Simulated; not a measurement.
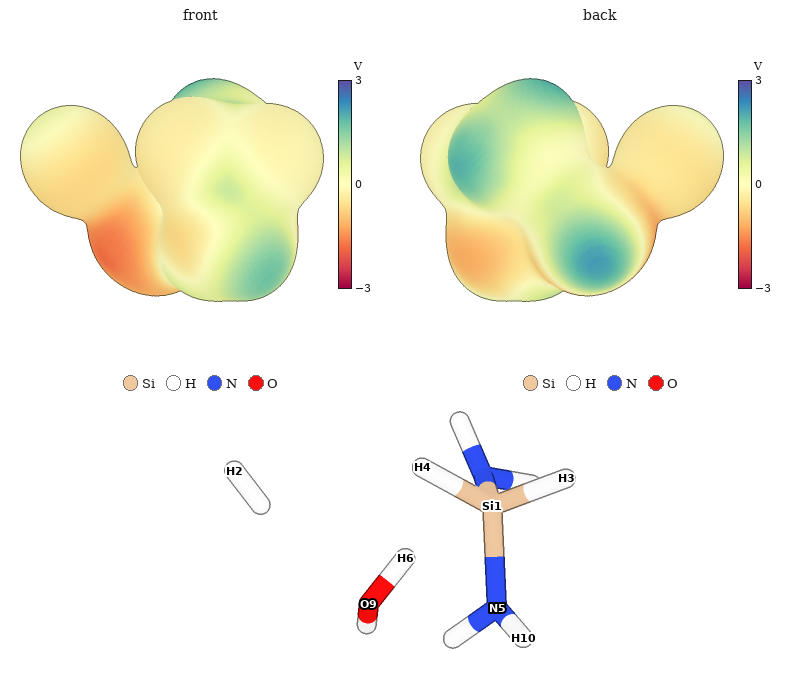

Figure 1: H₆N₂Si···H₂···H₂O. The electrostatic potential painted on the density surface at 0.002 e/bohr³, seen from the front and from behind; red is negative and blue positive. The bare structure is drawn below in the same view.

The product side of a reaction path; geometry: PBE0-D4/def2-TZVP.

All numbers below come from RKS PBE0-D4/def2-TZVPP.

Input file:

```
crystal:
  periodic: [false, false, false]
  atoms:
    - {symbol: Si, position_ang: [0.645589, 1.282342, -0.457493]}
    - {symbol: H, position_ang: [-2.959929, -0.250462, 1.863456]}
    - {symbol: H, position_ang: [1.344346, 2.335360, -1.247980]}
    - {symbol: H, position_ang: [-0.338703, 1.949685, 0.440909]}
    - {symbol: N, position_ang: [1.872423, 0.340026, 0.253947]}
    - {symbol: H, position_ang: [-0.413827, -1.267663, -0.042481]}
    - {symbol: N, position_ang: [-0.347523, 0.186638, -1.376634]}
    - {symbol: H, position_ang: [-2.342331, -0.642632, 1.704028]}
    - {symbol: O, position_ang: [-0.261306, -1.779476, 0.774986]}
    - {symbol: H, position_ang: [2.754490, 0.743557, 0.518646]}
    - {symbol: H, position_ang: [1.611758, -0.456812, 0.819388]}
    - {symbol: H, position_ang: [-1.289610, 0.490363, -1.578890]}
    - {symbol: H, position_ang: [0.064446, -0.227936, -2.201199]}
    - {symbol: H, position_ang: [-0.339721, -2.702891, 0.529315]}
basis:
  gaussian: {orbitals: def2-TZVPP}
hamiltonian: {xc: pbe0, dispersion: d4}
output: {orbitals: {seedname: orbitals}}
```

Command:

```sh
dft run in.yaml --threads 8 --pin off --events-out ev --progress --plain --max-ram 19148MiB
```

Question: Where is the surface potential most negative and most positive?

Answer: The most negative region (about −1.7 V) lies over O9, the most positive (about +2.1 V) over H14. O9 is a likely acceptor of a hydrogen bond.

Time and hardware: the PBE0-D4/def2-TZVPP run behind this (14 atoms in its input) needed 1.6 s of wall time on 8 threads of Arm Neoverse V1. The host was shared, and the program was a development build.
